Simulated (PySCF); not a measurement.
# CH₇FGeNP: what the fields show

```json
{"atom": "C", "x (Å)": "-1.6346", "y (Å)": "-0.7631", "z (Å)": "0.3573"}
{"atom": "N", "x (Å)": "-1.0771", "y (Å)": "0.4933", "z (Å)": "-0.1042"}
{"atom": "Ge", "x (Å)": "0.6577", "y (Å)": "0.7560", "z (Å)": "-0.5421"}
{"atom": "F", "x (Å)": "0.8579", "y (Å)": "2.4733", "z (Å)": "-0.1310"}
{"atom": "P", "x (Å)": "1.9729", "y (Å)": "-0.5117", "z (Å)": "0.8688"}
{"atom": "H", "x (Å)": "-2.0464", "y (Å)": "-1.3715", "z (Å)": "-0.4554"}
{"atom": "H", "x (Å)": "-2.4265", "y (Å)": "-0.5780", "z (Å)": "1.0859"}
{"atom": "H", "x (Å)": "-0.8440", "y (Å)": "-1.3325", "z (Å)": "0.8494"}
{"atom": "H", "x (Å)": "-1.7669", "y (Å)": "1.0687", "z (Å)": "-0.5645"}
{"atom": "H", "x (Å)": "0.9163", "y (Å)": "0.9244", "z (Å)": "-2.0494"}
{"atom": "H", "x (Å)": "3.0964", "y (Å)": "0.2626", "z (Å)": "0.6035"}
{"atom": "H", "x (Å)": "2.2954", "y (Å)": "-1.4222", "z (Å)": "-0.1353"}
```

Geometry: GFN2-xTB.

These are results of PySCF 2.14.0, CAM-B3LYP/def2-SVPD, SCF density, gas phase, not measurements.

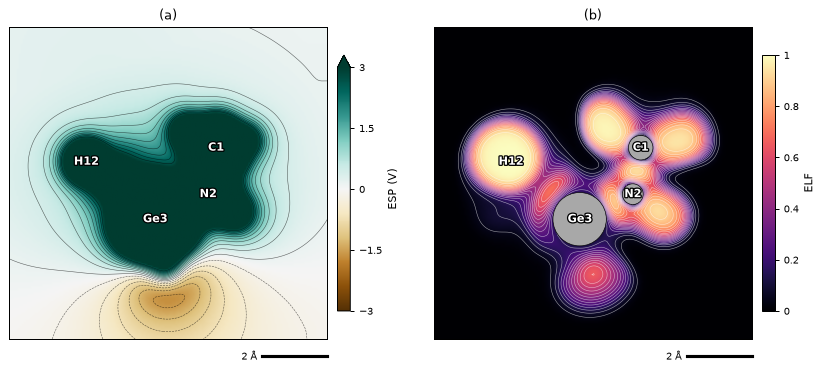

Figure 1. (a) electrostatic potential; (b) electron localisation function on the plane of atoms C1, N2 and Ge3. Grey discs cover the atomic cores in the ELF map.

> What do the fields say about this system?

Atoms in the plane: C, N, Ge and H. C–N (1.45 Å): the ELF peaks at about 0.95 between the atoms; localised, covalent bonding. Ge–N (1.81 Å): the ELF peaks at about 0.90 in the valence shell of N, 0.6 Å from its nucleus, and is about 0.50 at the midpoint. In this plane, outside the dense part of the molecule, the potential is most negative (−1.7 V) near F4, which lies off the plane.

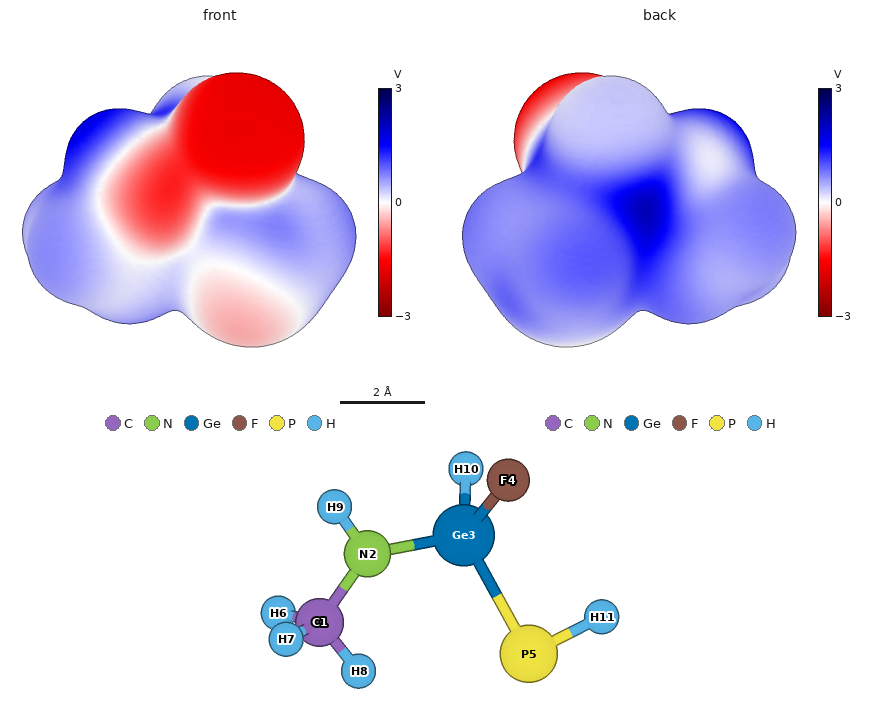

Figure 2. The electrostatic potential painted on the density surface at 0.002 e/bohr³, seen from the front and from behind; the colour scale runs from red (negative) to blue (positive). The bare structure is drawn below in the same view.

> Which sites attract a positive test charge, and which a negative one?

A positive charge is drawn to the negative regions and a negative charge to the positive ones. The most negative region (about −1.7 V, or −39 kcal/mol for a unit charge) lies over F4, the most positive (about +2.0 V, or +46 kcal/mol for a unit charge) over Ge3.

> What dipole moment does the calculation give?

Its dipole moment is 3.20 D.

Time and hardware: the TDDFT CAM-B3LYP/def2-SVPD run behind this (12 atoms in its input) took 32 s (wall time) on one thread of Arm Neoverse V1, with a peak memory of 0.75 GiB. The host was shared with other jobs.
